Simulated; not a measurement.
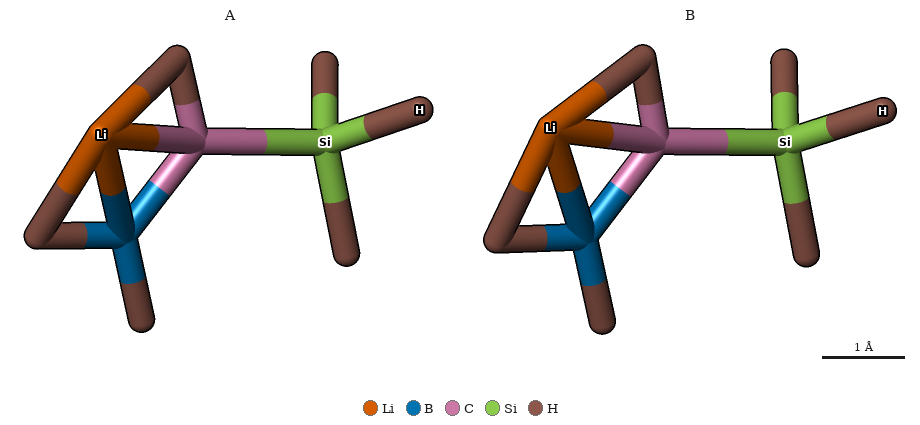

Two geometries of CH₆BLiSi, drawn at one scale. One is the start of a relaxation, the other its converged end. A stick model, seen at a tilt.

Level of theory: RKS PBE0-D4/def2-TZVP. Set-up: force threshold 0.005 eV/Å; at most 200 steps.

Which of the two is the end point?

Structure A is the relaxed one. Over 9 geometry steps the energy falls by 0.036 eV. The largest force component goes from 0.39 to 0.0039 eV/Å. The atom that moves furthest after the best rigid fit is the Li atom (0.18 Å). By element the largest moves are Li 0.18 Å, H 0.11 Å, B 0.04 Å, C 0.04 Å, Si 0.02 Å. Some distances before and after: H–Li 1.781 → 1.819 Å, H–Li 1.724 → 1.753 Å, C–Si 1.860 → 1.837 Å, B–H 1.215 → 1.195 Å. Bond angles that change, for instance: H–Li–H 110.4° → 102.8°, Li–C–Si 162.9° → 156.4°, Li–B–H 162.0° → 155.7°. Cost: 31 s on 2 threads of Arm Neoverse V2, with other jobs on the host.
